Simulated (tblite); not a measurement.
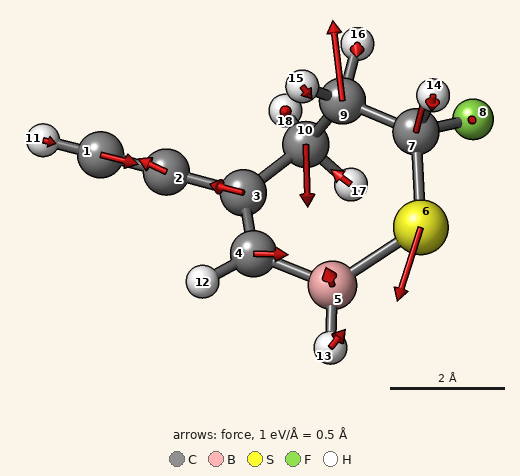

Starting geometry of C7H8BFS with the computed forces as red arrows. A ball-and-stick model, seen at a tilt.

All numbers below come from GFN2-xTB geometry optimisation, gas phase (tblite 0.8.0). 

Is this structure relaxed? If not, where do the atoms go?

Answer. It isn't relaxed: the largest force vector, on C9, is 2.92 eV/Å. The final displacements have little in common with the starting forces (cosine between the two patterns 0.13). Over 98 geometry steps the energy falls by 54.0 kJ/mol. The largest move after the best rigid fit is that of H18, 0.65 Å. Largest moves by element: H 0.65 Å, F 0.62 Å, C 0.40 Å, B 0.30 Å, S 0.13 Å. Near-neighbour distances that change, for instance: B5–S6 1.877 → 1.770 Å, S6–C7 1.761 → 1.846 Å, C9–C10 1.493 → 1.535 Å, C10–H17 1.130 → 1.094 Å. Among the angles between lasting bonds that change: S6–B5–H13 117.7° → 110.0°, C9–C10–H18 115.9° → 109.3°, C4–B5–S6 125.6° → 131.6°. Groups turn about C3–C10 by about 25°, C7–C9 by about 20°.

Run time: the GFN2-xTB geometry optimisation behind this (18 atoms in its input) needed 1.4 s (wall time) on one thread of Arm Neoverse N1, with a peak memory of 0.18 GiB. The host was shared with other jobs, which can slow a run.
